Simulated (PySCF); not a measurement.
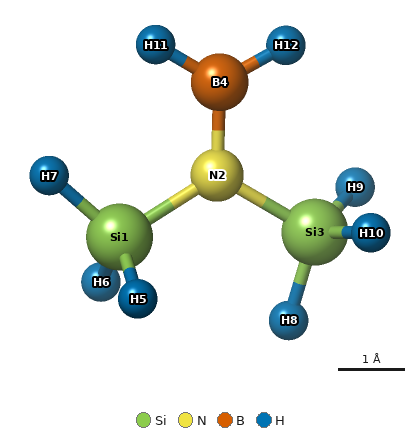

The structure as given in the input (ball-and-stick view, seen at a tilt; atoms are numbered from 1 in the order of the input).

## BSi₂NH₈: geometry relaxation

- system: BSi₂NH₈, SMILES BN([SiH3])[SiH3]
- method: PBE0-D3(BJ)/def2-SVP geometry optimisation, gas phase (PySCF 2.14.0)

### The input
```
{"job": {"xc": "PBE0", "basis": "def2-SVP", "d3": "d3bj", "grid": 2, "kind": "geom", "shake": 0.01}, "charge": 0, "multiplicity": 1}
Si     0.371884    -0.919136     1.343080
N      0.084170     0.251790     0.033595
Si    -0.823245    -0.277074    -1.394137
B      0.636502     1.566610     0.068075
H      1.069806    -2.049212     0.770288
H     -0.968723    -1.296345     1.838236
H      1.141539    -0.248922     2.387840
H     -1.428949    -1.537600    -1.040429
H     -1.811297     0.739437    -1.694157
H      0.139835    -0.468289    -2.478587
H      1.212621     1.922904     1.008252
H      0.414348     2.288252    -0.825056
```

The first line tells a small driver script what to run in PySCF; the rest is the geometry in Å.

Hardware: 1 CPU thread, shared host.

Run as:
```bash
OMP_NUM_THREADS=1 python <driver script> task.json out
```

### The program's output
```
step   0  E = -662.84646999  max force = 0.030528
step   1  E = -662.85365195  max force = 0.005091
step   2  E = -662.85388149  max force = 0.001117
step   3  E = -662.85389444  max force = 0.000643
step   4  E = -662.85390456  max force = 0.000420
optimisation converged
```

### Trajectory as extended XYZ (Å, eV, eV/Å), 5 frames, from step=0 to step=4
```
12
Properties=species:S:1:pos:R:3:forces:R:3 step=0 energy=-18036.97117
Si    0.3719   -0.9191    1.3431   -0.7275   1.0903  -0.5025
N     0.0842    0.2518    0.0336    0.4839   0.3340   0.2486
Si   -0.8233   -0.2771   -1.3941    0.9296   0.6081   0.6007
B     0.6365    1.5666    0.0681   -1.0644  -1.5698  -0.1494
H     1.0698   -2.0492    0.7703    0.4300  -0.8510  -0.1805
H    -0.9687   -1.2963    1.8382   -0.1666  -0.3231   0.2342
H     1.1415   -0.2489    2.3878    0.3450   0.1317   0.4267
H    -1.4289   -1.5376   -1.0404   -0.5276  -0.9072   0.1319
H    -1.8113    0.7394   -1.6942   -0.6162   0.4609  -0.3471
H     0.1398   -0.4683   -2.4786    0.1896  -0.1040  -0.6008
H     1.2126    1.9229    1.0083    0.8223   0.4205   1.0382
H     0.4143    2.2883   -0.8251   -0.0981   0.7097  -0.8999
12
Properties=species:S:1:pos:R:3:forces:R:3 step=1 energy=-18037.16660
Si    0.3639   -0.9201    1.3532    0.0591  -0.1284   0.1255
N     0.1190    0.2410    0.0403   -0.1704  -0.2182  -0.0716
Si   -0.7523   -0.2664   -1.4213   -0.0562   0.0238  -0.1039
B     0.6010    1.5612    0.1029    0.1818   0.2618  -0.0001
H     1.0719   -2.1319    0.8395    0.0213   0.0250  -0.0501
H    -0.9457   -1.3939    1.9032    0.0207   0.1082  -0.0369
H     1.1800   -0.2804    2.4236   -0.0478   0.0149  -0.0343
H    -1.4060   -1.5709   -1.1101   -0.0013  -0.0527   0.0099
H    -1.7977    0.7259   -1.8012    0.0235   0.0305   0.0672
H     0.1697   -0.4532   -2.5817    0.0403   0.0060   0.0756
H     1.2312    1.9421    1.0669   -0.0509  -0.0065  -0.0128
H     0.4001    2.3217   -0.8259   -0.0201  -0.0646   0.0315
12
Properties=species:S:1:pos:R:3:forces:R:3 step=2 energy=-18037.17284
Si    0.3697   -0.9263    1.3587    0.0185  -0.0508   0.0028
N     0.1152    0.2253    0.0395   -0.0011   0.0103   0.0195
Si   -0.7565   -0.2667   -1.4252   -0.0156   0.0079  -0.0238
B     0.6023    1.5495    0.0998   -0.0091   0.0574  -0.0146
H     1.0754   -2.1382    0.8409    0.0050   0.0126  -0.0059
H    -0.9448   -1.3723    1.9100   -0.0084   0.0208   0.0096
H     1.1851   -0.2714    2.4170   -0.0081   0.0036   0.0029
H    -1.4123   -1.5774   -1.1326    0.0058  -0.0045  -0.0077
H    -1.7915    0.7439   -1.7815    0.0011  -0.0006   0.0199
H     0.1831   -0.4372   -2.5714    0.0104  -0.0060   0.0089
H     1.2167    1.9457    1.0661   -0.0039  -0.0361  -0.0017
H     0.3929    2.2999   -0.8322    0.0054  -0.0146  -0.0098
12
Properties=species:S:1:pos:R:3:forces:R:3 step=3 energy=-18037.17320
Si    0.3704   -0.9261    1.3605   -0.0060  -0.0026  -0.0200
N     0.1117    0.2237    0.0396   -0.0073   0.0263  -0.0042
Si   -0.7584   -0.2666   -1.4266    0.0042  -0.0025  -0.0010
B     0.5991    1.5486    0.0968    0.0206  -0.0330   0.0259
H     1.0765   -2.1368    0.8410   -0.0013   0.0037   0.0020
H    -0.9451   -1.3637    1.9158   -0.0028  -0.0025   0.0095
H     1.1858   -0.2666    2.4155    0.0018  -0.0022   0.0068
H    -1.4086   -1.5821   -1.1422    0.0023   0.0020  -0.0076
H    -1.7955    0.7445   -1.7733   -0.0061  -0.0046   0.0009
H     0.1867   -0.4286   -2.5692   -0.0020  -0.0023  -0.0061
H     1.2133    1.9298    1.0682    0.0045   0.0281  -0.0056
H     0.3991    2.2988   -0.8370   -0.0077  -0.0104  -0.0005
12
Properties=species:S:1:pos:R:3:forces:R:3 step=4 energy=-18037.17347
Si    0.3688   -0.9276    1.3608   -0.0100   0.0057  -0.0098
N     0.1116    0.2245    0.0413   -0.0001   0.0051   0.0216
Si   -0.7575   -0.2658   -1.4258    0.0098   0.0061  -0.0014
B     0.6005    1.5487    0.0981    0.0103  -0.0162  -0.0159
H     1.0732   -2.1380    0.8393   -0.0013  -0.0004   0.0013
H    -0.9471   -1.3633    1.9176    0.0026  -0.0024   0.0035
H     1.1853   -0.2711    2.4171    0.0022  -0.0010   0.0030
H    -1.4046   -1.5834   -1.1449    0.0023  -0.0001  -0.0012
H    -1.7978    0.7430   -1.7700   -0.0055  -0.0037  -0.0009
H     0.1877   -0.4244   -2.5691   -0.0032   0.0015  -0.0028
H     1.2165    1.9392    1.0647   -0.0025  -0.0007   0.0045
H     0.3985    2.2931   -0.8398   -0.0046   0.0060  -0.0019
```

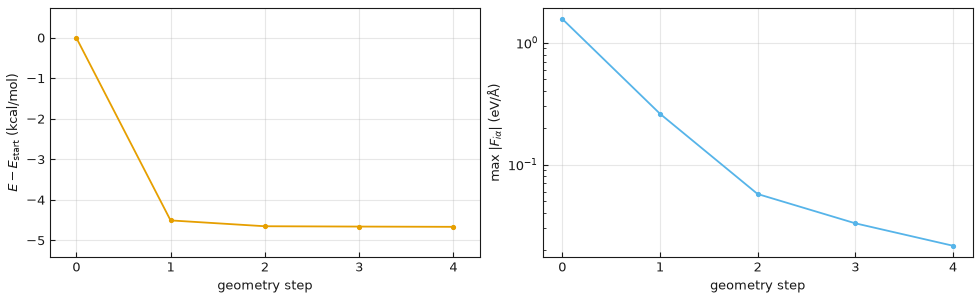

Progress of the relaxation, step by step (steps are counted from 0).

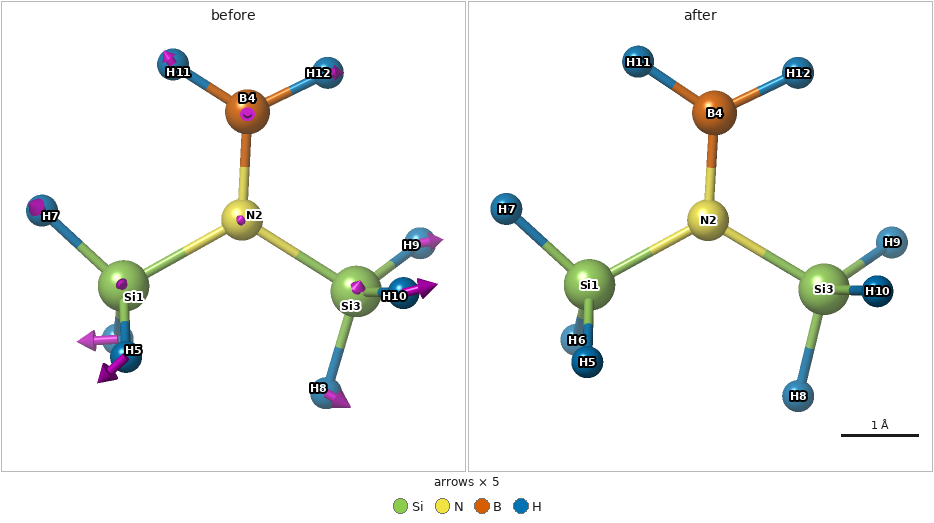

Before (left) and after (right) the relaxation, at one scale (ball-and-stick view, seen on its broad side). The pink arrows give the displacements, magnified 5 times. Over 4 geometry steps the energy falls by 4.67 kcal/mol. The largest force component goes from 1.6 to 0.022 eV/Å. The largest moves after the best rigid fit, 0.11 Å, are those of H5 and H6. Largest moves by element: H 0.11 Å, Si 0.04 Å, B 0.04 Å, N 0.02 Å. Distances before and after: B4–H11 1.159 → 1.211 Å, Si3–H8 1.443 → 1.495 Å, Si1–H5 1.446 → 1.494 Å, B4–H12 1.170 → 1.214 Å. Among the angles that change: N2–Si1–H6 105.5° → 109.9°, H5–Si1–H6 111.8° → 108.0°, N2–Si3–H10 107.4° → 110.7°. (Atoms are counted from 1 in the order of the input.)

### Key numbers

```csv
quantity,value
outcome,converged
total energy,−662.853905 hartree
dipole moment,0.96 D
point group,C1
wall time,18 s
peak memory,0.57 GiB
```

Hardware used: one thread of Intel Xeon 6975P-C. The machine was shared with other jobs.
